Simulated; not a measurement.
# C5H15MoO5 (Mo(OMe)5) (doublet): what the fields show

```yaml
atoms:
  - { symbol: Mo, position_ang: [-0.0895, 0.1271, -0.1915] }
  - { symbol: O, position_ang: [0.1513, -0.1597, 1.7131] }
  - { symbol: C, position_ang: [1.0749, 0.3748, 2.6194] }
  - { symbol: H, position_ang: [1.9981, 0.6974, 2.1037] }
  - { symbol: H, position_ang: [1.3319, -0.3750, 3.3898] }
  - { symbol: H, position_ang: [0.6480, 1.2547, 3.1392] }
  - { symbol: O, position_ang: [-0.1342, 0.2395, -2.1125] }
  - { symbol: C, position_ang: [-0.9091, -0.4877, -3.0220] }
  - { symbol: H, position_ang: [-1.0140, -1.5401, -2.6952] }
  - { symbol: H, position_ang: [-0.4441, -0.4659, -4.0237] }
  - { symbol: H, position_ang: [-1.9235, -0.0515, -3.1055] }
  - { symbol: O, position_ang: [1.6778, 0.7911, -0.2161] }
  - { symbol: C, position_ang: [2.5077, 1.1540, -1.3005] }
  - { symbol: H, position_ang: [1.9768, 1.0590, -2.2616] }
  - { symbol: H, position_ang: [3.3999, 0.5042, -1.3088] }
  - { symbol: H, position_ang: [2.8396, 2.1978, -1.1649] }
  - { symbol: O, position_ang: [-1.4888, 1.3212, 0.0870] }
  - { symbol: C, position_ang: [-2.2443, 1.6873, 1.2160] }
  - { symbol: H, position_ang: [-3.3074, 1.4514, 1.0409] }
  - { symbol: H, position_ang: [-2.1491, 2.7732, 1.3845] }
  - { symbol: H, position_ang: [-1.8937, 1.1425, 2.1104] }
  - { symbol: O, position_ang: [-0.3907, -1.7260, -0.3771] }
  - { symbol: C, position_ang: [-0.4002, -2.7761, 0.5635] }
  - { symbol: H, position_ang: [0.4097, -3.4875, 0.3262] }
  - { symbol: H, position_ang: [-1.3627, -3.3120, 0.4967] }
  - { symbol: H, position_ang: [-0.2646, -2.3937, 1.5890] }
```

Geometry: r2SCAN-D4/def2-SVP; core potentials replace the inner electrons of Mo.

These are results of UKS PBE0-D4/def2-TZVP, not measurements.

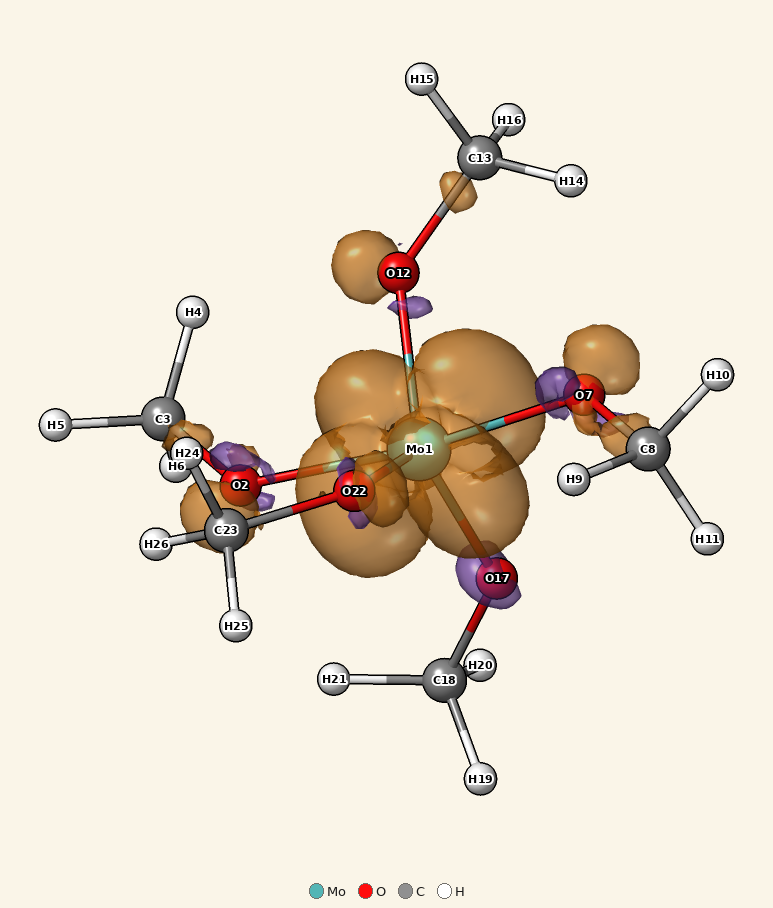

Figure 1. Isosurfaces of the spin density (α minus β) at +0.03 (orange) and −0.03 e/Å³ (purple), seen at an oblique angle.

Question: Which atoms carry the spin?

Answer: The unpaired spin (1 electron) lies mostly on Mo1 (about 0.8), in electrons by Hirshfeld's partition.

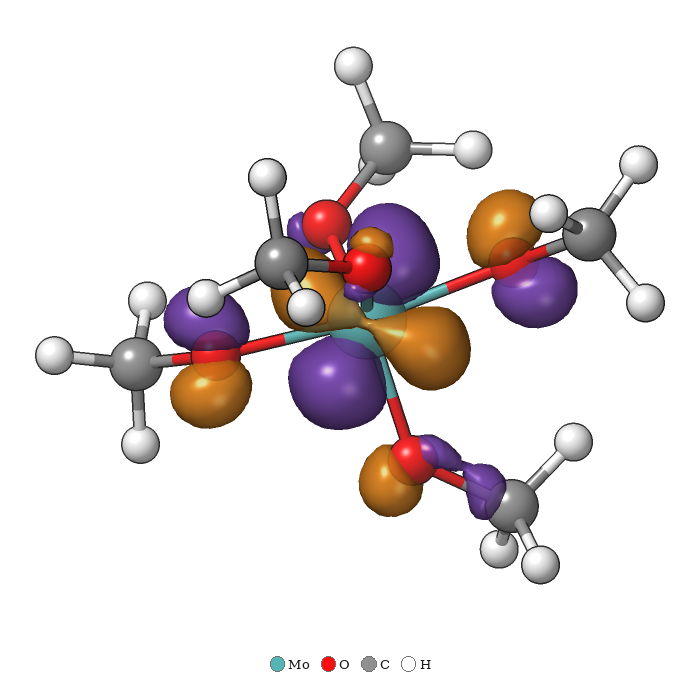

Figure 2. One frontier orbital at ±0.15 Å⁻³ᐟ² (orange and purple are the two phases), seen from one side.

Question: Which orbital is it: HOMO (α) or LUMO (α)?

Answer: The LUMO (α), at −2.25 eV. Its weight (Hirshfeld) is mainly on Mo1 (about 60 %), O2 (about 10 %) and O7 (about 10 %).

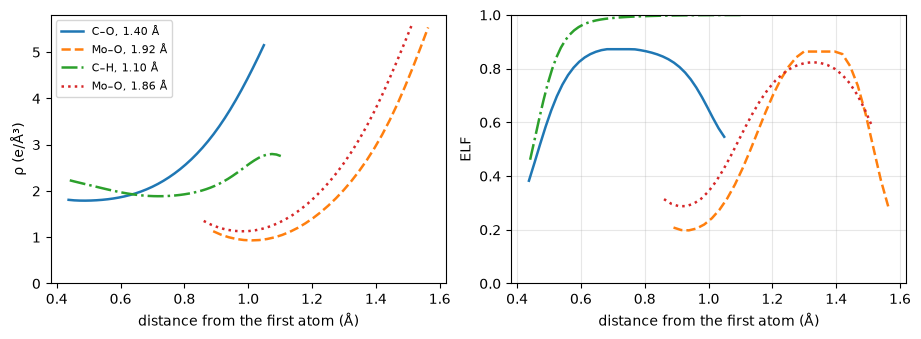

Figure 3. Electron density and electron localisation function along straight lines between neighbouring atoms. The curves leave out the atomic cores.

Question: Compare the contacts.

Answer: C–O (1.40 Å): ρ at the midpoint is about 2.1 e/Å³, with its minimum of 1.8 e/Å³ about 0.5 Å from C; the ELF peaks at about 0.85 between the atoms; a shared but strongly polarised pair.
Mo–O (1.92 Å): ρ at the midpoint is about 0.96 e/Å³; the ELF peaks at about 0.85 in the valence shell of O, 0.6 Å from its nucleus, and drops to about 0.20 between the two atoms.
C–H (1.10 Å): ρ at the midpoint is about 2 e/Å³; the ELF climbs to about 1 towards the hydrogen, as it does in any bond to H (an ordinary covalent bond to hydrogen).
Mo–O (1.86 Å): ρ is about 1.2 e/Å³ halfway; the ELF peaks at about 0.80 in the valence shell of O, 0.5 Å from its nucleus, and drops to about 0.30 between the two atoms.

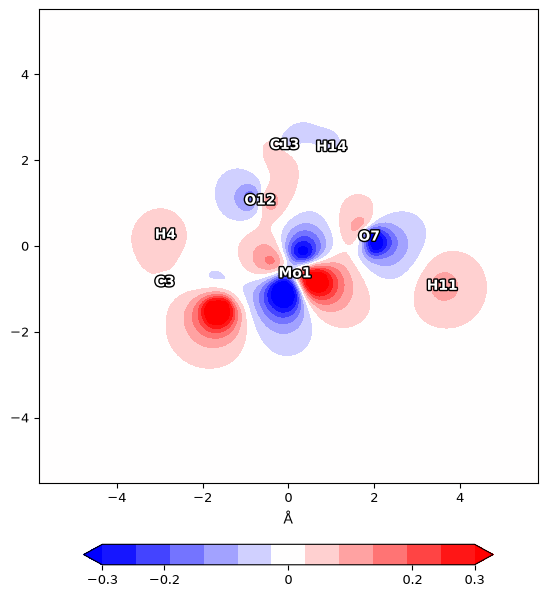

Figure 4. The LUMO (β) on the plane of atoms O12, C13 and H14 (values in Å⁻³ᐟ²; the overall sign is arbitrary).

Question: Describe this orbital and give its energy.

Answer: By Hirshfeld shares it lies mainly on Mo1 (about 60 %), O2 (about 10 %) and O7 (about 10 %). Its energy is −1.83 eV.

Cost: the PBE0-D4/def2-TZVP single point behind this (26 atoms in its input) took 42 s of wall time on 4 threads of Arm Neoverse V1. Launch command: `dft run in.yaml --threads 4 --pin off --events-out ev --progress --plain --max-ram 6963MiB`. The host was shared, and the program was a development build.
